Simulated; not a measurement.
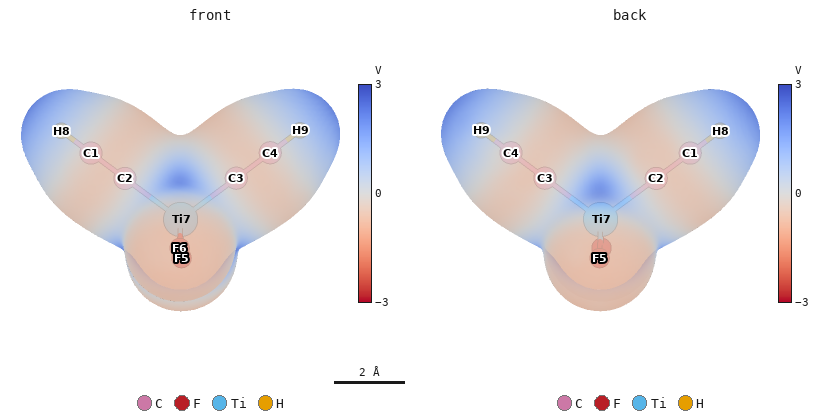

Figure. C4H2F2Ti. The electrostatic potential painted on the density surface at 0.002 e/bohr³, seen from the front and from behind; red is negative and blue positive.

Geometry: PBE0-D4/def2-SVP.

Computed with isolated molecule in a Gaussian basis; Kohn-Sham density functional theory, functional PBE0.

Input

```
crystal:
  periodic: [false, false, false]
  atoms:
    - {symbol: C, position_ang: [0.548999, -2.868405, 0.279499]}
    - {symbol: C, position_ang: [0.396743, -1.762722, -0.227733]}
    - {symbol: C, position_ang: [-0.684294, 1.204397, 0.356212]}
    - {symbol: C, position_ang: [-1.192073, 1.910747, 1.220058]}
    - {symbol: F, position_ang: [-0.914177, -0.074420, -2.402815]}
    - {symbol: F, position_ang: [1.675057, 0.692653, -1.507018]}
    - {symbol: Ti, position_ang: [0.145038, 0.045042, -1.048372]}
    - {symbol: H, position_ang: [0.681548, -3.839154, 0.728036]}
    - {symbol: H, position_ang: [-1.638319, 2.529161, 1.981328]}
basis:
  gaussian:
    orbitals: def2-SVPD
output: {forces: true, orbitals: {seedname: orbitals}}
hamiltonian:
  xc: pbe0
```

Run with:

```sh
dft run input.yaml --threads 2 --pin off --max-ram 5220MiB --events-out events.jsonl --progress --plain --runs-dir runs
```

**Where is the surface potential most negative and most positive?**

The most negative region (about −0.7 V, or −16 kcal/mol for a unit charge) lies over F5 and F6, the most positive (about +2.4 V, or +55 kcal/mol for a unit charge) over Ti7.

The run behind this (9 atoms in its input) took 8.7 s on 2 threads of Intel Xeon Platinum 8488C (Sapphire Rapids). The host was shared with other jobs. The program was a development build.
